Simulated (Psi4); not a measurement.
# H4MgOSi (SMILES [MgH][O][SiH3]) at B3LYP/def2-SVPD

Aim: the vertical singlet–triplet gap of H4MgOSi at B3LYP/def2-SVPD, from 2 runs. 

The calculation is run with Psi4 1.11.

**1. Starting point**

H4MgOSi: 7 atoms, total charge 0, spin state singlet. SMILES: `[MgH][O][SiH3]`. The shape is that of a PBE0-D4/def2-TZVP optimisation.

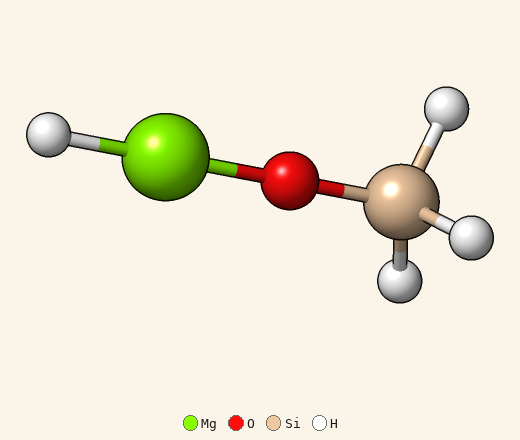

Viewed from a chosen angle; magnesium green, oxygen red, silicon light orange, hydrogen white.

**2. A single-point energy at B3LYP/def2-SVPD**

File h4mgosi.xyz:

```xyz
7
H4MgOSi
Mg    -1.996200    -0.730800    -0.536500
O     -0.357000    -0.142800    -0.102800
Si     1.113900     0.387400     0.285700
H     -3.537300    -1.283600    -0.944300
H      1.836000     0.918800    -0.908200
H      1.049600     1.486200     1.294600
H      1.952200    -0.703400     0.865900
```

File run_ase.py:

```python
import numpy as np
from ase.calculators.psi4 import Psi4
from ase.io import read

a = read('h4mgosi.xyz')
calc = Psi4(atoms=a, method='b3lyp', basis='def2-SVPD', memory='1600MB', num_threads=1, charge=0, multiplicity=1, label='h4mgosi')
calc.psi4.set_options({'puream': True, 'e_convergence': 1e-09, 'd_convergence': 1e-08, 'scf_type': 'pk', 'dft_radial_points': 99, 'dft_spherical_points': 590})
a.calc = calc

print(f'energy: {a.get_potential_energy():.6f} eV')
```

Run with:

```sh
$ python run_ase.py
```

h4mgosi.dat, cut to the lines that bear on the results:

```text
[...]
  Running in c1 symmetry.
[...]
  Nuclear repulsion =  122.947131236771739
[...]
  Multiplicity = 1
[...]
  Nalpha       = 19
  Nbeta        = 19
[...]
   @RKS iter   1:  -566.74514791256638   -3.69894e-01   9.01951e-03 DIIS/ADIIS
[...]
   @RKS iter  11:  -567.09574860475834   -4.54747e-13   2.21232e-09 DIIS
[...]
    Orbital Energies [Eh]
    ---------------------
    Doubly Occupied:
       1A    -66.118986     2A    -46.845772     3A    -19.100047
       4A     -5.279874     5A     -3.643031     6A     -3.641486
       7A     -3.641486     8A     -3.131658     9A     -1.880298
      10A     -1.880298    11A     -1.872968    12A     -0.917944
      13A     -0.515627    14A     -0.400643    15A     -0.362141
      16A     -0.362139    17A     -0.296587    18A     -0.286508
      19A     -0.286504
[...]
  @RKS Final Energy:  -567.09574860475834
   => Energetics <=
    Nuclear Repulsion Energy =            122.9471312367717388
    One-Electron Energy =               -1031.7472775249634651
    Two-Electron Energy =                 380.0799844235144178
    DFT Exchange-Correlation Energy =     -38.3755867400810899
    Empirical Dispersion Energy =           0.0000000000000000
    VV10 Nonlocal Energy =                  0.0000000000000000
    Total Energy =                       -567.0957486047583416
[...]
 Multipole Moments:
 ------------------------------------------------------------------------------------
     Multipole            Electronic (a.u.)      Nuclear  (a.u.)        Total (a.u.)
 ------------------------------------------------------------------------------------
 L = 1.  Multiply by 2.5417464519 to convert [e a0] to [Debye]
 Dipole X            :         -2.8645387            2.3253658           -0.5391728
 Dipole Y            :         -1.0334686            0.8396508           -0.1938178
 Dipole Z            :         -0.7563737            0.6138257           -0.1425480
 Magnitude           :                                                    0.5904173
[...]
```

On the terminal:

```text
energy: -15431.461328 eV
```

Run time: 14 s. Hardware: 1 thread of Intel Xeon 6975P-C (Granite Rapids), shared host; peak memory 0.75 GiB.

**3. The triplet: energy and gradient at UB3LYP/def2-SVPD**

h4mgosi.xyz is that of step 2.

File calc.py:

```python
import psi4

psi4.set_memory(1600000000)
psi4.set_num_threads(1)
psi4.set_output_file('h4mgosi.out', False)

with open('h4mgosi.xyz') as f:
    atoms = ''.join(f.readlines()[2:])
molecule = psi4.geometry('0 3\n' + atoms + 'symmetry c1')

psi4.set_options({
    'basis': 'def2-SVPD',
    'reference': 'uks',
    'puream': True,
    'e_convergence': 1e-09,
    'd_convergence': 1e-08,
    'scf_type': 'pk',
    'dft_radial_points': 99,
    'dft_spherical_points': 590,
    'maxiter': 200,
})

e, wfn = psi4.gradient('B3LYP', return_wfn=True)
psi4.oeprop(wfn, 'MULLIKEN_CHARGES', 'WIBERG_LOWDIN_INDICES', 'DIPOLE', title='B3LYP')
print('gradient / Eh bohr^-1')
print(e.np.round(6))
print(f'energy = {wfn.energy():.10f} Eh')
for k, v in sorted(psi4.core.scalar_variables().items()):
    print(f'{k:45s} {v:18.10f}')
```

Run with:

```sh
$ python calc.py
```

h4mgosi.out, cut to the lines that bear on the results:

```text
[...]
  Running in c1 symmetry.
[...]
  Nuclear repulsion =  122.947131236771739
[...]
  Multiplicity = 3
[...]
  Nalpha       = 20
  Nbeta        = 18
[...]
   @UKS iter   3:  -566.86482508673703   -8.29518e+00   1.80984e-03 ADIIS/DIIS
[...]
   @UKS iter  38:  -566.90040723785887    1.08298e-09   8.34669e-07 DIIS
[...]
```

On the terminal:

```text
gradient / Eh bohr^-1
[[-0.011257 -0.002912 -0.001999]
 [-0.008689 -0.000725 -0.000433]
 [-0.025933 -0.00637  -0.003446]
 [ 0.044212  0.014159  0.010195]
 [ 0.00067  -0.002261  0.000996]
 [ 0.000487 -0.002904 -0.002806]
 [ 0.000496  0.001007 -0.002511]]
energy = -566.9004072450 Eh
CURRENT ENERGY                                   -566.9004072450
CURRENT REFERENCE ENERGY                         -566.9004072450
DD SOLVATION ENERGY                                 0.0000000000
DFT FUNCTIONAL TOTAL ENERGY                      -566.9004072450
DFT TOTAL ENERGY                                 -566.9004072450
DFT VV10 ENERGY                                     0.0000000000
DFT XC ENERGY                                     -38.2984401632
GRID ELECTRONS ALPHA                               20.0000000161
GRID ELECTRONS BETA                                17.9999999228
GRID ELECTRONS TOTAL                               37.9999999388
NUCLEAR REPULSION ENERGY                          122.9471312368
ONE-ELECTRON ENERGY                             -1030.8129798021
PCM POLARIZATION ENERGY                             0.0000000000
PE ENERGY                                           0.0000000000
SCF ITERATION ENERGY                             -566.9004072450
SCF ITERATIONS                                     41.0000000000
SCF TOTAL ENERGY                                 -566.9004072450
TWO-ELECTRON ENERGY                               379.2638814835
XC GRID RADIAL POINTS                              99.0000000000
XC GRID SPHERICAL POINTS                          590.0000000000
XC GRID TOTAL POINTS                           392731.0000000000
```

Run time: 65 s. Hardware: 1 thread of Intel Xeon 6975P-C (Granite Rapids), shared host; peak memory 0.74 GiB.

**4. Results**

Level: B3LYP/def2-SVPD.

```
                                        quantity          value
                           singlet: total energy  -567.09575 Eh
                          singlet: dipole moment         1.50 D
                            singlet: HOMO energy       -7.80 eV
                            singlet: LUMO energy       -1.18 eV
                          singlet: HOMO–LUMO gap        6.62 eV
                           triplet: total energy  -566.90041 Eh
                          triplet: dipole moment         1.37 D
     triplet: HOMO energy (highest over α and β)       -3.09 eV
                                   triplet: ⟨S²⟩          2.006
               triplet: largest force on an atom     2.444 eV/Å
vertical energy of the triplet above the singlet       5.316 eV
```

What this shows: At this shape the triplet lies 5.32 eV (123 kcal/mol) above the singlet. Mulliken charges (triplet) run from -0.20 on Mg1 to +0.11 on H6; in a basis this large or diffuse they mean little.
